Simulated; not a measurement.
Si$_{2}$NH$_{8}$Cl: geometry relaxation (part 2 of 2)

Si$_{2}$NH$_{8}$Cl; UKS B3LYP-D4/cc-pVDZ. The input holds or restrains some coordinates. It belongs to a series of runs on one base structure; here: pulled along the bonds that form and break, towards end B.

Geometry of the input (Å):
```
Si -1.1950  0.1640  -0.2949
Si 0.6279  -1.2529  0.8886
H  -1.5480  0.2312  -1.7151
H  -2.2797  -0.7423  0.1730
Cl -1.7422  1.8292  0.7548
H  1.0989  0.2744  -0.0950
N  0.5651  1.2140  -0.8760
H  1.6785  -0.7528  1.7985
H  -0.1628  -2.1341  1.7438
H  1.3210  -2.1539  -0.0453
H  0.9193  1.1770  -1.8252
H  0.7170  2.1462  -0.5072
```

### Trajectory as extended XYZ, continued
```
12
Properties=species:S:1:pos:R:3:forces:R:3 step=3 energy=-29897.29664
Si   -1.3009    0.3848   -0.4568    2.5786   0.7031   0.2989
Si    0.8526   -1.3368    0.9630   -0.9473  -0.3337  -0.5171
H    -1.5714    0.2322   -1.7801   -1.2814  -0.3345  -3.0090
H    -2.2572   -0.7339    0.1676    1.6134   0.3405  -0.1087
Cl   -1.7639    1.8735    0.7839   -1.0966   1.6456   1.4683
H     1.1513   -0.0338    0.1378   -2.0760  -0.1964   0.0543
N     0.3593    1.3263   -0.9876   -0.8636  -0.7277   0.2607
H     1.7262   -0.7399    1.8385    2.2759   0.2272   2.3398
H    -0.1654   -2.1310    1.7450   -0.2573   0.6130  -0.2712
H     1.3452   -2.1824   -0.0642    0.9263  -1.4501  -0.7377
H     0.9132    1.1810   -1.8362   -0.5056  -0.2964   0.0039
H     0.7109    2.1598   -0.5108   -0.3663  -0.1907   0.2177
12
Properties=species:S:1:pos:R:3:forces:R:3 step=4 energy=-29898.49993
Si   -1.3130    0.5475   -0.5631    1.7377  -0.4059   0.6567
Si    0.9792   -1.4005    1.0117   -1.4540  -0.9516  -0.0341
H    -1.6194    0.2192   -1.8654   -1.2718  -0.2924  -2.5375
H    -2.1704   -0.7095    0.1612    1.6923   0.9274  -0.4236
Cl   -1.8045    1.9168    0.8292   -0.9816   1.4323   1.1043
H     1.1230   -0.1840    0.2469   -1.4667   0.8590  -0.6142
N     0.2215    1.4075   -1.0717   -0.0945   0.3750   0.1847
H     1.7985   -0.7574    1.9199    2.1556  -0.0634   2.2825
H    -0.1775   -2.0989    1.7282    0.1576   0.7630  -0.4436
H     1.3754   -2.2341   -0.0780    0.9588  -1.4041  -0.5038
H     0.8894    1.1607   -1.8236   -0.8420  -0.3138   0.3853
H     0.6976    2.1328   -0.4951   -0.5913  -0.9255  -0.0567
12
Properties=species:S:1:pos:R:3:forces:R:3 step=5 energy=-29899.79588
Si   -1.3129    0.5981   -0.6156    0.7599   0.1048   0.4261
Si    1.0324   -1.4263    1.0331   -0.4677  -0.3943   0.1606
H    -1.7134    0.2437   -1.9563   -0.8386   0.1798  -1.0308
H    -2.0114   -0.6465    0.1347    1.4015   0.7370  -0.3562
Cl   -1.8794    1.9900    0.8482   -0.5091   0.3932  -0.0429
H     1.0044   -0.1980    0.2651   -0.8991   0.5729  -0.3448
N     0.1802    1.4732   -1.1114   -3.1322  -1.5086  -0.3984
H     1.9185   -0.8606    2.0330    0.9595  -0.5228   0.8375
H    -0.1760   -2.0413    1.6999    0.1404   0.4303  -0.2364
H     1.4571   -2.3306   -0.0469    0.5917  -0.6583   0.0929
H     0.8311    1.1620   -1.7778    0.7475  -0.9958  -1.4910
H     0.6695    2.0362   -0.5060    1.2461   1.6618   2.3833
12
Properties=species:S:1:pos:R:3:forces:R:3 step=6 energy=-29900.66490
Si   -1.3249    0.6099   -0.6355    0.3888   0.6978  -0.3304
Si    1.0431   -1.4195    1.0365    0.3747  -0.5523   0.4609
H    -1.8321    0.3155   -2.0067   -0.5178   0.2883  -0.0543
H    -1.8181   -0.6249    0.1294    0.8967   0.2642  -0.1667
Cl   -1.9630    2.0329    0.8050   -0.3748   0.0112  -0.2802
H     0.8887   -0.1929    0.2798   -0.3916   0.4491  -0.2185
N     0.1457    1.4918   -1.1309   -0.0523  -0.2178   0.4028
H     2.0083   -0.9803    2.0926    0.1996  -0.4566   0.0442
H    -0.1769   -1.9922    1.6825   -0.0011   0.1761  -0.0612
H     1.5331   -2.3975    0.0118    0.2239  -0.1301   0.2655
H     0.8060    1.1309   -1.8241   -0.3664  -0.1679  -0.0062
H     0.6901    2.0263   -0.4406   -0.3795  -0.3620  -0.0561
12
Properties=species:S:1:pos:R:3:forces:R:3 step=7 energy=-29900.99476
Si   -1.3358    0.6059   -0.6367    0.0785   1.1084  -0.5837
Si    1.0675   -1.4053    1.0203    0.4738  -0.7312   0.6072
H    -1.9877    0.4371   -1.9747   -0.2413   0.0633   0.1572
H    -1.6572   -0.6616    0.1296    0.6301   0.2529  -0.1819
Cl   -2.0959    2.0648    0.6954   -0.2691  -0.1618  -0.1073
H     1.0172   -0.1886    0.2364   -0.2914   0.4810  -0.2473
N     0.1383    1.4852   -1.1137   -0.1016  -0.3357   0.3081
H     2.0276   -1.0523    2.1135    0.1265  -0.3594   0.0335
H    -0.2100   -1.8806    1.6362    0.0504   0.1622  -0.0825
H     1.5535   -2.4506    0.0617    0.1169  -0.0992   0.2168
H     0.7986    1.0831   -1.7832   -0.2495  -0.0897   0.0174
H     0.6841    1.9628   -0.3847   -0.3234  -0.2907  -0.1375
12
Properties=species:S:1:pos:R:3:forces:R:3 step=8 energy=-29901.20163
Si   -1.3319    0.6503   -0.6450    0.0836   0.9148  -0.7346
Si    1.0581   -1.3835    1.0155    0.6921  -1.0900   0.8506
H    -2.0829    0.4752   -1.9322   -0.0573   0.0775   0.1725
H    -1.4608   -0.6435    0.1043    0.3102   0.2078  -0.1466
Cl   -2.2182    2.0363    0.6799   -0.0057  -0.1534  -0.1435
H     0.9861   -0.1648    0.2468   -0.0340   0.5454  -0.2695
N     0.1579    1.5034   -1.1405   -0.6539  -0.3514   0.3497
H     2.0492   -1.1506    2.1224   -0.0367  -0.1126  -0.0649
H    -0.2299   -1.8277    1.6191   -0.0064   0.0826  -0.0051
H     1.5669   -2.4726    0.1149   -0.0395   0.0386   0.0485
H     0.7973    1.0517   -1.7956   -0.1521  -0.0578   0.0061
H     0.7082    1.9257   -0.3896   -0.1006  -0.1016  -0.0632
12
Properties=species:S:1:pos:R:3:forces:R:3 step=9 energy=-29901.27560
Si   -1.3317    0.6432   -0.6764    0.1648   0.8741  -0.6776
Si    1.0591   -1.3511    1.0350    0.6539  -1.1538   0.8887
H    -2.1805    0.5305   -1.9102    0.1516  -0.0568   0.1407
H    -1.2818   -0.6730    0.0359   -0.0432   0.2126  -0.2177
Cl   -2.2719    1.9722    0.6549    0.0285  -0.1281   0.0488
H     1.0260   -0.1063    0.3028    0.1082   0.5316  -0.2066
N     0.1617    1.5029   -1.1446   -0.7781  -0.2906   0.2445
H     2.0835   -1.2399    2.1378   -0.1085  -0.0424  -0.1386
H    -0.2533   -1.7167    1.6403    0.0465   0.0416   0.0471
H     1.4880   -2.4547    0.1069   -0.0843   0.1047   0.0276
H     0.7751    1.0448   -1.8185   -0.0393  -0.0235   0.0079
H     0.7258    1.8481   -0.3640   -0.1001  -0.0696  -0.1648
12
Properties=species:S:1:pos:R:3:forces:R:3 step=10 energy=-29901.33610
Si   -1.3347    0.6282   -0.7178    0.3365   0.7664  -0.6200
Si    1.0527   -1.2904    1.0834    0.7229  -1.2695   0.7931
H    -2.1908    0.5575   -1.9465    0.1154   0.0024   0.1117
H    -1.2407   -0.7358   -0.1111   -0.0669   0.1502  -0.0657
Cl   -2.2798    1.8705    0.6962    0.1117  -0.2108  -0.0482
H     1.0385    0.0163    0.4529    0.1727   0.4255  -0.0539
N     0.1702    1.4834   -1.1538   -0.8199  -0.1825   0.2923
H     2.1725   -1.3653    2.1176   -0.3243   0.0704  -0.3091
H    -0.2399   -1.6020    1.7611    0.0572   0.0369   0.0340
H     1.3409   -2.3538    0.0424   -0.1446   0.2731   0.1411
H     0.7523    1.0443   -1.8666   -0.0076  -0.0251  -0.0012
H     0.7589    1.7473   -0.3578   -0.1531  -0.0370  -0.2742
12
Properties=species:S:1:pos:R:3:forces:R:3 step=11 energy=-29901.36539
Si   -1.3195    0.5944   -0.7623    0.4677   0.8214  -0.3974
Si    1.0383   -1.2568    1.1211    0.5479  -1.2476   0.5757
H    -2.1769    0.5850   -1.9876    0.0974  -0.0319   0.0640
H    -1.2315   -0.7855   -0.1942   -0.0148   0.0678  -0.0952
Cl   -2.2550    1.7544    0.7217    0.0587  -0.1278  -0.0431
H     1.0069    0.0697    0.5336    0.2018   0.4402   0.0272
N     0.1869    1.4713   -1.1513   -0.8786  -0.2598   0.0865
H     2.2402   -1.4067    2.0484   -0.3449   0.0759  -0.2889
H    -0.2088   -1.5299    1.9022    0.0935   0.0191  -0.0208
H     1.1753   -2.2704   -0.0030   -0.0763   0.2618   0.2827
H     0.7727    1.0634   -1.8808   -0.0193   0.0006   0.0189
H     0.7715    1.7110   -0.3476   -0.1334  -0.0196  -0.2097
12
Properties=species:S:1:pos:R:3:forces:R:3 step=12 energy=-29901.38287
Si   -1.3136    0.5834   -0.7833    0.7601   0.6046  -0.5709
Si    1.0238   -1.2463    1.1302    0.2089  -0.9267   0.5133
H    -2.1503    0.6238   -2.0141   -0.1021  -0.0155   0.0345
H    -1.1872   -0.8285   -0.3260   -0.0268  -0.0371   0.0007
Cl   -2.2502    1.6050    0.7779    0.0028   0.0578   0.0236
H     1.0397    0.0653    0.5170    0.1555   0.5384  -0.0700
N     0.1961    1.4581   -1.1545   -0.8561  -0.1535  -0.0285
H     2.2708   -1.4357    1.9322    0.0461  -0.0302   0.0411
H    -0.1594   -1.4170    2.0210   -0.0258   0.0263   0.0277
H     0.9818   -2.2749    0.0468    0.0138  -0.0328  -0.0054
H     0.8571    0.9899   -1.7808   -0.1248   0.1154   0.1727
H     0.6914    1.8769   -0.3665   -0.0516  -0.1467  -0.1389
12
Properties=species:S:1:pos:R:3:forces:R:3 step=13 energy=-29901.39341
Si   -1.3104    0.5736   -0.8030    0.5651   0.7092  -0.3831
Si    1.0350   -1.2383    1.1182    0.1887  -0.9593   0.6232
H    -2.1838    0.6273   -2.0072   -0.0032   0.0110  -0.0202
H    -1.1732   -0.8476   -0.3722   -0.0053  -0.0027   0.0012
Cl   -2.2428    1.5816    0.7793    0.0177  -0.0434  -0.0014
H     1.1119    0.0337    0.4304    0.2114   0.4912  -0.1172
N     0.1848    1.4931   -1.1342   -1.0667  -0.2189  -0.0123
H     2.2611   -1.4373    1.9546    0.0072  -0.0015   0.0014
H    -0.1672   -1.2958    2.0012    0.0020   0.0240  -0.0057
H     0.9645   -2.3280    0.0973   -0.0005  -0.0220   0.0071
H     0.8445    1.0520   -1.7734    0.0445   0.0040  -0.0037
H     0.6755    1.7855   -0.2911    0.0391   0.0083  -0.0893
```

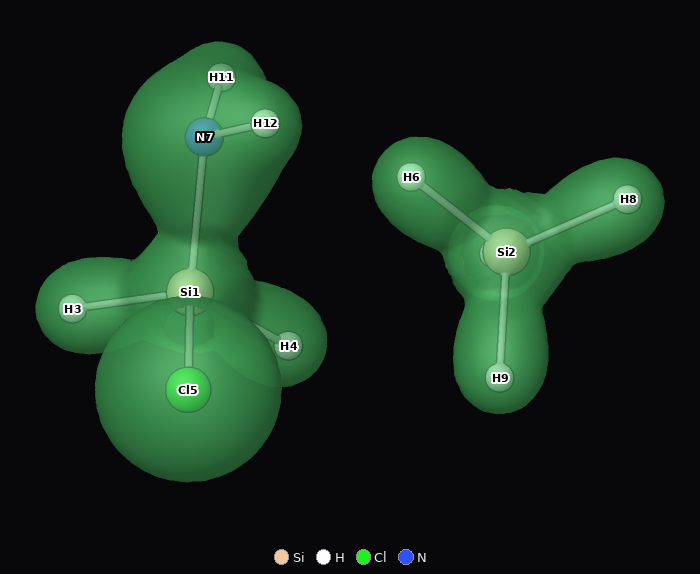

Isosurface of the electron density at 0.5 e/Å³ (green), seen face on. At this value the surface falls into two separate pieces. It is pinched off along the Si···Si (3.53 Å) contacts. On the grid the lowest density along these lines, outside the cores, is 0.07 e/Å³ (Si···Si, 3.53 Å), 0.78 e/Å³ (Si–N, 1.79 Å), 0.57 e/Å³ (Si–Cl, 2.10 Å) and 2.2 e/Å³ (N–H, 1.02 Å).

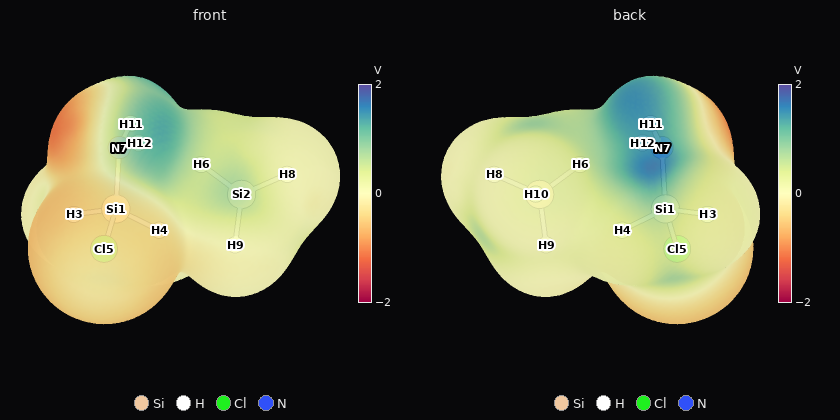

The molecular electrostatic potential painted on the density surface at 0.001 e/bohr³, seen face on and from behind; red is negative and blue positive.

### Key numbers

```json
{"quantity": "outcome", "value": "converged under the restraints of the input"}
{"quantity": "total energy", "value": "−29901.3937 eV"}
{"quantity": "mean-field energy", "value": "−29900.9559 eV"}
{"quantity": "largest force (length of the vector) at the end, held atoms and coordinates included", "value": "1.159 eV/Å"}
{"quantity": "wall time", "value": "68 s (CPU time 4.2 min)"}
{"quantity": "peak memory", "value": "0.37 GiB"}
```

Hardware used: 4 threads of Arm Neoverse N1. The host was shared with other jobs. The program was a development build.
